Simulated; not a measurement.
## SnSeS (1T monolayer (Janus)): band gap by G0W0 on PBE

Aim: the quasiparticle gap of SnSeS (1T monolayer (Janus)), starting from PBE.

Method: PBE, then G0W0 on it, plane waves, PAW.

### 1. The structure

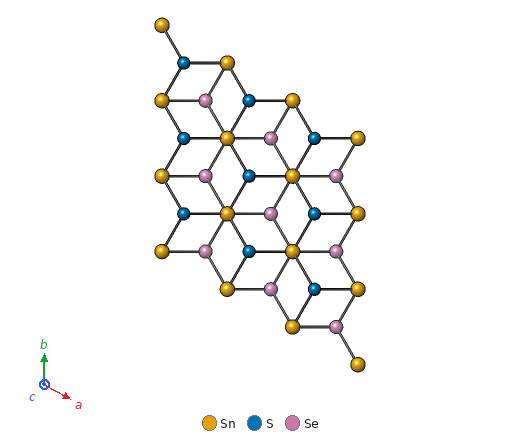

Start, viewed from above; tin orange, sulfur blue, selenium pink. 3×3×1 cells are drawn. Some periodic images of atoms are drawn too.

The cell holds 3 atoms: 1 Sn, 1 S and 1 Se. Cell: a = 3.739 Å, b = 3.739 Å, c = 33.300 Å, α = 90.0°, β = 90.0°, γ = 120.0°. Vacuum lies along c.

As a file:

```cif
data_structure
_symmetry_space_group_name_H-M 'P 1'
_symmetry_Int_Tables_number 1
_cell_length_a 3.7386
_cell_length_b 3.7386
_cell_length_c 33.3000
_cell_angle_alpha 90.000
_cell_angle_beta 90.000
_cell_angle_gamma 120.000
_cell_volume 403.07
loop_
_atom_site_label
_atom_site_type_symbol
_atom_site_fract_x
_atom_site_fract_y
_atom_site_fract_z
_atom_site_occupancy
Sn1 Sn 0.00000 0.00000 0.50000 1
S2 S 0.33333 0.66667 0.54562 1
Se3 Se 0.66667 0.33333 0.45438 1
```

The start is a generated structure, not a measured one. The Coulomb interaction is cut off across the vacuum.

### 2. Relaxing the structure

Gaps follow bond lengths, so the structure is brought to rest first.

This step: DFT, PBE, plane waves, PAW; PAW set soft_1.

The input, input.yaml:

```yaml
crystal:
  lattice:
    - [3.73855967, 0.0, 0.0]
    - [-1.869279835, 3.2376876478, 0.0]
    - [0.0, 0.0, 33.3]
  atoms:
    - { symbol: Sn, position: [0.0, 0.0, 0.5] }
    - { symbol: S, position: [0.3333333333, 0.6666666667, 0.5456191881] }
    - { symbol: Se, position: [0.6666666667, 0.3333333333, 0.4543808119] }
  periodic: [true, true, false]
kpoints:
  mp_grid: { grid: [6, 6, 1] }
hamiltonian:
  xc: pbe
  pseudopotentials: { kind: paw, paw: { folder: soft_1 } }
scf:
  occupations: { method: fermi_dirac, width: 0.02 }
relax:
  f_tol: 0.01
  max_steps: 100
  cell: {}
```

Run with:

```
> dft run input.yaml --threads 8 --pin off --max-ram 17510MiB --backend cpu --events-out ev --progress --plain --runs-dir out
```

Numbers of over 12 decimals in the logs are rounded to 6 here.

Output:

```text
Engine: dft, aarch64-unknown-linux-gnu
Pseudopotentials: kind: paw
Pseudopotential: Sn, paw, valence charge 14, recommended cutoff 420 eV (normal), soft_1/Sn.paw
Pseudopotential: S, paw, valence charge 6, recommended cutoff 420 eV (normal), soft_1/S.paw
Pseudopotential: Se, paw, valence charge 16, recommended cutoff 420 eV (normal), soft_1/Se.paw
Functional definition: PBE
  parameter kappa = 0.804
  parameter beta = 0.066725
  exchange = pbe_x(kappa = kappa, mu = beta*pi^2/3)
  correlation = pbe_c(beta = beta)
Crystal: 3 atoms, lattice volume = 403.073 Å³
Basis set: ecut = 420 eV, 7899 PW (Γ), exchange–correlation on 50×50×450 points (8 copies of the dense FFT grid, shifted against one another)
Bands: 22, of which v1, the nominal top of the filled ones, is band 18 counted from 1 (17 counted from 0)
Symmetry: 6 space group operations
Space group: P3m1 (ITA 156), of the structure as read, at distance tolerance 7.4e-5 Å
k-points: 7 of 36 (time reversal used)
Non-local potential: Sn, projectors of the file, l = 0: 2, l = 1: 2, l = 2: 2, l = 3: 1
Non-local potential: S, projectors of the file, l = 0: 2, l = 1: 2, l = 2: 1
Non-local potential: Se, projectors of the file, l = 0: 2, l = 1: 2, l = 2: 3, l = 3: 1
PAW form: soft (Blöchl's): semilocal exchange-correlation on the pseudo side does not see the compensation charge
PAW one-centre angular grid: Sn, 590 points (default); XC on 64 Gauss nodes
PAW one-centre angular grid: S, 110 points (default); XC on 64 Gauss nodes
PAW one-centre angular grid: Se, 590 points (default); XC on 64 Gauss nodes
Initial density: superposition of atomic densities (neutral atoms: chi_scale 0, normalization atom)
Initial wavefunctions: pseudopotential atomic-orbital guess
Functional: x = pbe(κ = 0.804, μ = 0.219515), c = pbe(β = 0.066725)
SCF iter   1: F=—  HF=-12396.833959 eV  |F-HF|=—  |Δ(HF+E_count)|=         —  Δρ=1.56e-2  dr2=1.81e0  ethr=3.10e-3  ⟨swp⟩=17.0  Hψ=1337  notcnv=0
preconditioner: auto → Resta (q_TF=auto, 1.824 Å⁻¹)  ε∞=1.4  [insulator: Δε(μ)=1.461 eV  Ē_g=15.474 eV  σ=0.020 eV  W_gap=1.00  n_scr=18 (ndim 8)  ℏωp=9.4 eV  f_vac=0.789  D(μ)=0.00/eV (n_scr^D=0)  ε∞_Penn≈1.4  vacuum switching on, ρ_ref=1.7e-2 e/Å³]
SCF iter   2: F=—  HF=-12396.660736 eV  |F-HF|=—  |Δ(HF+E_count)|=   1.73e-1  Δρ=1.00e-2  dr2=2.50e0  ethr=3.10e-3  ⟨swp⟩=5.0  Hψ=418  notcnv=0
SCF iter   3: F=—  HF=-12396.529591 eV  |F-HF|=—  |Δ(HF+E_count)|=   1.31e-1  Δρ=6.81e-3  dr2=1.24e0  ethr=3.10e-3  ⟨swp⟩=4.7  Hψ=394  notcnv=0
SCF iter   4: F=—  HF=-12396.415561 eV  |F-HF|=—  |Δ(HF+E_count)|=   1.14e-1  Δρ=3.79e-3  dr2=1.91e-1  ethr=3.10e-3  ⟨swp⟩=2.9  Hψ=215  notcnv=0
SCF iter   5: F=—  HF=-12396.392962 eV  |F-HF|=—  |Δ(HF+E_count)|=   2.26e-2  Δρ=1.34e-3  dr2=1.15e-2  ethr=5.30e-4  ⟨swp⟩=4.0  Hψ=267  notcnv=0
SCF iter   6: F=—  HF=-12396.392514 eV  |F-HF|=—  |Δ(HF+E_count)|=   4.48e-4  Δρ=2.25e-4  dr2=1.79e-4  ethr=3.21e-5  ⟨swp⟩=3.7  Hψ=298  notcnv=0
SCF iter   7: F=—  HF=-12396.392608 eV  |F-HF|=—  |Δ(HF+E_count)|=   9.40e-5  Δρ=5.39e-5  dr2=8.91e-6  ethr=4.98e-7  ⟨swp⟩=3.9  Hψ=363  notcnv=0
SCF iter   8: F=—  HF=-12396.392611 eV  |F-HF|=—  |Δ(HF+E_count)|=   3.40e-6  Δρ=1.50e-5  dr2=1.34e-6  ethr=2.47e-8  ⟨swp⟩=2.6  Hψ=297  notcnv=0
SCF iter   9: F=-12396.392612 eV  HF=-12396.392612 eV  |F-HF|=8.63e-8  |Δ(HF+E_count)|=   1.72e-7  Δρ=5.45e-6  dr2=8.80e-8  ethr=2.78e-10  ⟨swp⟩=6.3  Hψ=923  notcnv=0
SCF 1 converged in 9 iterations: F = -12396.392612 eV  dr2 = 8.80e-8
  greatest PAW one-centre occupation: 1.000 electrons in one spin orbital (limit 2), on the Se atom at site 2 (counted from 0), in its partial waves of l = 2
relax step   1: F+E_penalty+E_count = -12396.39261172 eV  Δ(F+E_penalty+E_count) = +0.000e0 eV  max|allowed force component| = 1.421e0 eV/Å  Δτ_max = 0.0000 Å  P = +1.885 N/m  Ω = 403.073 Å³  fix = [c, alpha, beta]  reactions: c +0.000 N/m  (9 SCF iters, dr2 threshold 1.00e-7 eV, accepted)
[...]
relax step   2: F+E_penalty+E_count = -12396.32712000 eV  Δ(F+E_penalty+E_count) = +6.549e-2 eV  max|allowed force component| = 1.833e0 eV/Å  Δτ_max = 0.1442 Å  P = -0.137 N/m  Ω = 410.568 Å³  energy of the carried Pulay correction = -1.010e-4 eV  fix = [c, alpha, beta]  (8 SCF iters, dr2 threshold 3.00e-7 eV, rejected (line search))
[...]
relax step   3: F+E_penalty+E_count = -12396.46809425 eV  Δ(F+E_penalty+E_count) = -7.548e-2 eV  max|allowed force component| = 2.313e-1 eV/Å  Δτ_max = 0.0616 Å  P = -0.035 N/m  Ω = 414.693 Å³  energy of the carried Pulay correction = -1.559e-4 eV  fix = [c, alpha, beta]  reactions: c -0.000 N/m  (13 SCF iters, accepted)
[...]
relax step   4: F+E_penalty+E_count = -12396.46976727 eV  Δ(F+E_penalty+E_count) = -1.673e-3 eV  max|allowed force component| = 3.198e-2 eV/Å  Δτ_max = 0.0114 Å  P = +0.039 N/m  Ω = 413.124 Å³  energy of the carried Pulay correction = -1.351e-4 eV  fix = [c, alpha, beta]  reactions: c +0.000 N/m  (7 SCF iters, dr2 threshold 3.00e-7 eV, accepted)
[...]
relax step   5: F+E_penalty+E_count = -12396.46986529 eV  Δ(F+E_penalty+E_count) = -9.802e-5 eV  max|allowed force component| = 1.379e-3 eV/Å  Δτ_max = 0.0036 Å  P = -0.003 N/m  Ω = 413.877 Å³  energy of the carried Pulay correction = -1.451e-4 eV  fix = [c, alpha, beta]  reactions: c -0.000 N/m  (5 SCF iters, dr2 threshold 6.39e-8 eV, accepted)
[...]
relax step   6: F+E_penalty+E_count = -12396.47000707 eV  Δ(F+E_penalty+E_count) = -1.418e-4 eV  max|allowed force component| = 1.503e-3 eV/Å  Δτ_max = 0.0000 Å  P = -0.003 N/m  Ω = 413.877 Å³  fix = [c, alpha, beta]  reactions: c -0.000 N/m  stress off target by 2.73e-3 N/m on what of the cell is left free  SCF on the basis re-selected at this cell (its energy is not comparable with the rows above)  (9 SCF iters)
basis re-selected at this cell: Δ(F+E_penalty+E_count) = -1.418e-4 eV, ΔP = -0.000 N/m vs the last step (what re-selecting the basis moved, of the pressure what is left beyond the Pulay correction that the steps carried, after the strain that the cell walked since its last selection, with what the two solves' SCF thresholds leave and, on support functions, any second-order correction that the steps lacked; it is no measure of the basis error at this ecutwfc). The dense FFT grid was sized anew with the basis: this SCF ran on 27×27×225 points, the steps before it on 25×25×225, so part of this shift can come from that change (see relax.cell in the input reference). [rest of the remark cut]
SCF converged after 9 iterations
Free energy (F): -12396.470007 eV
Harris-Foulkes:  -12396.470007 eV  (|F-HF|=3.78e-10)
Internal energy: -12396.470007 eV  (E = F + TS)
E sigma→0 (E₀):  -12396.470007 eV
Fermi energy:    -5.768530 eV
--- Per-component energies (eV) ---
  E_band       = -979.890231
  E_kinetic    = 382.991445
  E_local      = -69052.311503  (includes V_loc(G=0)·N_el)
  E_nonlocal   = -174.885635
  E_hartree    = 34320.090319
  E_xc         = -298.188271
  E_vxc        = -251.234944  (∫ρ·V_xc dr)
  E_paw        = -7110.305621  (= ΣΔE_a)
  E_vpaw       = -524.630178  (= ΣTr[D̂ρ^β])
  E_aug_tail   = -0.000086  (compensation charges beyond the density's cutoff)
  E_ewald      = 29536.139345
  E_smearing   = -0.000000  (= −TS)
  E_closure    = 0.000000  (closes the sum)
  Σ components = -12396.470007   (vs F -12396.470007, Δ=0.00e0)
--- Forces (eV/Å), atoms counted from 1 ---
  atom   1  Sn     0.00000000    -0.00000000     0.00098298
  atom   2  S      0.00000000     0.00000000    -0.00150321
  atom   3  Se     0.00000000    -0.00000000     0.00052011
  max |Σ_I F_I| component: 1.16e-7 eV/Å
--- 2D stress c σ (N/m, compression-positive) ---
       -0.002729       0.000000       0.000000
       -0.000000      -0.002729       0.000000
        0.000000       0.000000      -0.000000
  P = ½ c Tr σ = -0.0027 N/m
--- Relaxed structure (5 steps of the walk, 4 accepted, 1 SCFs on fresh bases) ---
  F+E_penalty+E_count = -12396.47000707 eV   max|allowed force component| = 1.503e-3 eV/Å   (the final SCF, on the basis selected at the relaxed cell)
  cell:  # Å, volume = 413.8768 Å³
    - [3.788332, 0.0, 0]
    - [-1.894166, 3.280792, 0]
    - [0, 0, 33.3]
  atoms:
    - { symbol: Sn, position: [1.0333230031483507e-18, 0, 0.501567] }
    - { symbol: S, position: [0.333333, 0.666667, 0.545304] }
    - { symbol: Se, position: [0.666667, 0.333333, 0.453128] }
```

Wall time 6.9 s (8 threads of Arm Neoverse V1, shared host); peak memory 0.77 GiB; 48 s of CPU time.

The steps of the relaxation:

```tsv
step	energy less that of the first step (eV)	largest force component (eV/Å)	volume (Å³)
1	0.0000	1.4209	403.07
2	0.0655	1.8328	410.57
3	-0.0755	0.2313	414.69
4	-0.0772	0.0320	413.12
5	-0.0773	0.0014	413.88
6*	-0.0774	0.0015	413.88
```

Relaxation steps marked * repeat the geometry before them on a plane-wave basis chosen anew for their cell, so energy and pressure can jump there. Relaxation step 2 was tried and not accepted.

Forces are held to the 6 operations that the run works with; a distortion that breaks them can't arise in this run.

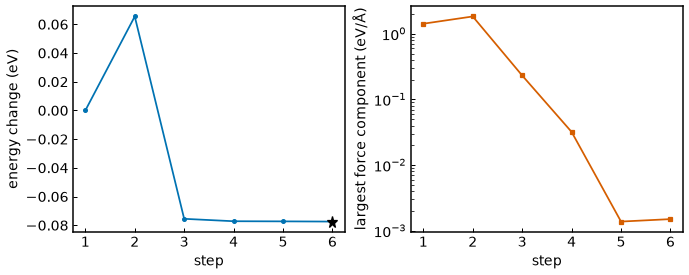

Energy and largest force along the relaxation. Stars mark steps on a basis chosen anew.

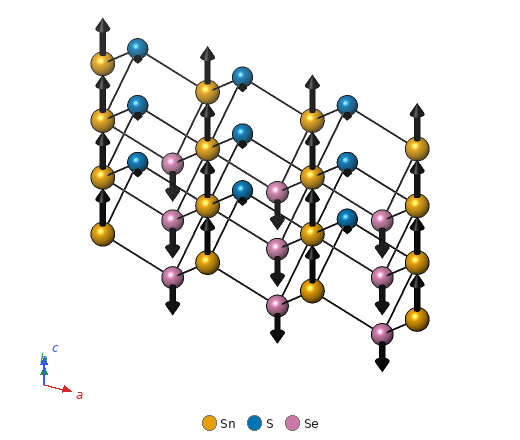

Displacements in the relaxation, exaggerated, measured against the changing cell; the longest in the cell stands for 0.05 Å. 3×3×1 cells are drawn. Some periodic images of atoms are drawn too.

```tsv
cell as run	before	after	change
a (Å)	3.739	3.788	+1.3 %
b (Å)	3.739	3.788	+1.3 %
```

The atoms that moved most (Å, along periodic axes as changes of fractional coordinates times the final cell, across vacuum about the mean position):

```tsv
atom	dx	dy	dz	length
Sn1	0.000	0.000	0.052	0.052
Se3	0.000	0.000	-0.042	0.042
S2	0.000	0.000	-0.010	0.010
```

Final coordinates:

```xyz
3
Lattice="3.7883 0.0000 0.0000 -1.8942 3.2808 0.0000 0.0000 0.0000 33.3000" Properties=species:S:1:pos:R:3
Sn    0.0000    0.0000   16.7022
S     0.0000    2.1872   18.1586
Se    1.8942    1.0936   15.0892
```

### 3. The PBE band structure

The cheap functional maps the bands first; the places of the edges decide which points the dearer methods must see.

The cell differs from the one that the last finished run ended in (c 33.300 → 29.300 Å).

The input, input.yaml:

```yaml
crystal:
  lattice:
    - [3.7883324457, 0.0, 0.0]
    - [-1.8941662229, 3.280792136, 0.0]
    - [0.0, 0.0, 29.3]
  atoms:
    - { symbol: Sn, position: [0.0, 0.0, 0.5026720531] }
    - { symbol: S, position: [0.3333333333, 0.6666666667, 0.5523797942] }
    - { symbol: Se, position: [0.6666666667, 0.3333333333, 0.4476202058] }
  periodic: [true, true, false]
kpoints:
  mp_grid: { grid: [6, 6, 1] }
  band_path:
    path:
      - [0, 0, 0]
      - [0.5, 0, 0]
      - [0.3333333333333, 0.3333333333333, 0]
      - [0, 0, 0]
    npoints: 10
hamiltonian:
  xc: pbe
  pseudopotentials: { kind: paw, paw: { folder: soft_1 } }
scf:
  occupations: { method: fermi_dirac, width: 0.02 }
  n_extra_bands: 5
output:
  eigenvalues: true
  forces: true
  stress: true
  write_density: true
  write_potential: true
  elf: true
  volumetric_format: npy
```

Output:

```text
[...]
Crystal: 3 atoms, lattice volume = 364.162 Å³
Basis set: ecut = 420 eV, 7093 PW (Γ), exchange–correlation on 54×54×400 points (8 copies of the dense FFT grid, shifted against one another)
Bands: 23, of which v1, the nominal top of the filled ones, is band 18 counted from 1 (17 counted from 0)
Symmetry: 6 space group operations
[...]
k-points: 7 of 36 (time reversal used)
[...]
SCF iter   1: F=—  HF=-12396.885774 eV  |F-HF|=—  |Δ(HF+E_count)|=         —  Δρ=1.61e-2  dr2=1.56e0  ethr=3.10e-3  ⟨swp⟩=16.3  Hψ=1443  notcnv=0
[...]
SCF iter  10: F=-12396.470002 eV  HF=-12396.470002 eV  |F-HF|=4.28e-8  |Δ(HF+E_count)|=   9.60e-8  Δρ=2.73e-6  dr2=5.19e-8  ethr=2.78e-10  ⟨swp⟩=25.4  Hψ=1755  notcnv=0
SCF 1 converged in 10 iterations: F = -12396.470002 eV  dr2 = 5.19e-8
[...]
NSCF: frozen V_eff on 31 k-points
SCF converged after 10 iterations
Free energy (F): -12396.470002 eV
[...]
Internal energy: -12396.470002 eV  (E = F + TS)
E sigma→0 (E₀):  -12396.470002 eV
Fermi energy:    -5.768610 eV
[...]
--- Forces (eV/Å), atoms counted from 1 ---
  atom   1  Sn    -0.00000000    -0.00000000     0.00096468
  atom   2  S      0.00000000     0.00000000    -0.00148118
  atom   3  Se     0.00000000    -0.00000000     0.00052967
  max |Σ_I F_I| component: 1.32e-5 eV/Å
--- 2D stress c σ (N/m, compression-positive) ---
       -0.002781       0.000000       0.000000
        0.000000      -0.002781       0.000000
        0.000000       0.000000       0.000000
  P = ½ c Tr σ = -0.0028 N/m
--- Band table (eV; the first three rows and the last of 7) ---
  k-point 0: bands = [... 14 lower, -7.1457, -7.1457, -6.2524, -6.2524, -4.5988, -2.9804, -1.4559, -1.4559, ... 1 higher]
  k-point 1: bands = [... 14 lower, -7.6411, -7.4674, -7.1672, -6.3102, -3.9810, -2.2162, -1.1833 (-1.1833°), -0.9099, ... 1 higher]
  k-point 2: bands = [... 14 lower, -8.4407, -8.3477, -6.9789, -6.5292, -4.7787, -1.9089, -0.5746 (-0.5746°), -0.3195, ... 1 higher]
  k-point 6: bands = [... 14 lower, -9.7748, -9.4854, -7.1600, -7.0216, -4.2243, -0.7617, -0.6465, 0.4700, ... 1 higher]
  ° read free of the cell's end (the report's vacuum.weakly_bound_levels)
```

It took 3 s on 8 threads; peak memory 0.79 GiB.

Reading the cycles: dr2 is the Hartree energy of the density residual (eV), the measure of convergence; HF is the Harris–Foulkes estimate of the energy, which meets the free energy F at convergence.

This step gave:

```
filled bands                    : 18
gap                             : 0.9725 eV
valence top at                  : Γ
conduction bottom at            : M
least direct gap                : 1.365 eV
cell height                     : 29.30 Å
thickness between outer atoms   : 3.069 Å
ionisation potential (top face) : 6.422 eV
electron affinity (top face)    : 5.449 eV
```

The gap is indirect, with the least direct gap 0.39 eV higher.

The electronic bands at the labelled points (eV, zero at the top of the highest nominally filled band):

```tsv
point	band 15	band 16	band 17	band 18	band 19	band 20	band 21	band 22
Γ	-0.89	-0.89	0.00	0.00	1.65	3.27	4.80	4.80
M	-2.38	-2.22	-0.71	-0.39	0.97	4.26	5.72	5.93
K	-3.52	-3.23	-0.91	-0.77	2.03	5.49	5.61	6.72
Γ	-0.89	-0.89	0.00	0.00	1.65	3.27	4.80	4.80
```

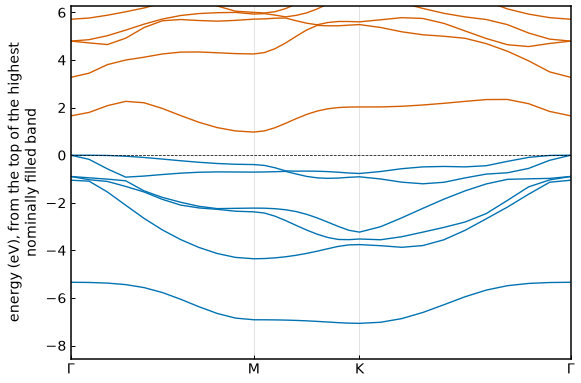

Electronic bands along the path; lines of filled and empty bands in two colours.

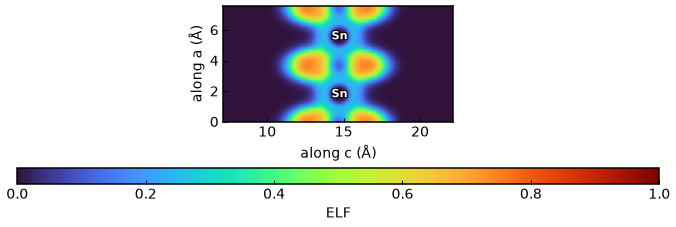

ELF in the ca plane at fractional y = 0.000, with atoms of Sn within 0.2 Å of it. It is the smooth field of the valence electrons, not physical close to the nuclei. The map starts off the cell's origin, so that atoms lie inside it. The far vacuum is left out of the map.

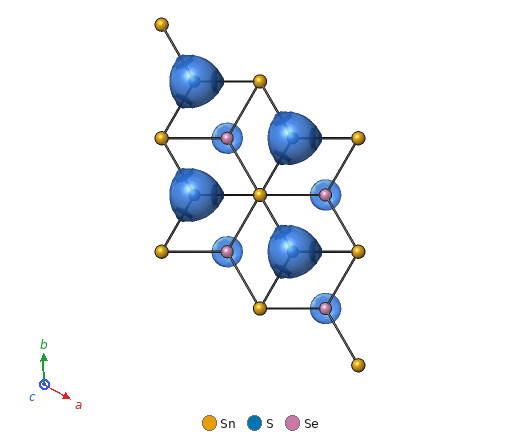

Surface of ELF = 0.85. 2×2×1 cells are drawn.

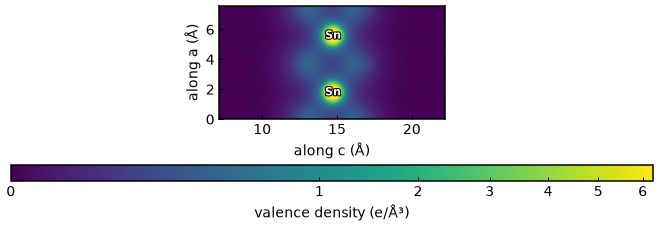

Valence density in the ca plane at fractional y = 0.000, with atoms of Sn within 0.2 Å of it. It is the smooth field of the valence electrons, not physical close to the nuclei. The map starts off the cell's origin, so that atoms lie inside it. The colour scale is stretched toward low values. The far vacuum is left out of the map.

(Continued in part 2 of 2.)

[Paths, hosts, dates, memory and timing lines, banners, echoed tables and standing remarks are left out of the program output.]

[Logs are printed without paths, hosts, clocks, repeated set-up lines and the standing remarks that a program may print on its own settings, such as how far it seeks lower states.]

[Runs of the session that timed out or met a known fault of the program may be left out.]

[Cells called generated may have been cut or substituted from an entry of the Crystallography Open Database or the Materials Project.]

[Hosts, paths, dates, database ids (printed as entryN), source tags and the programs' standing remarks are cut or masked in the printed files.]
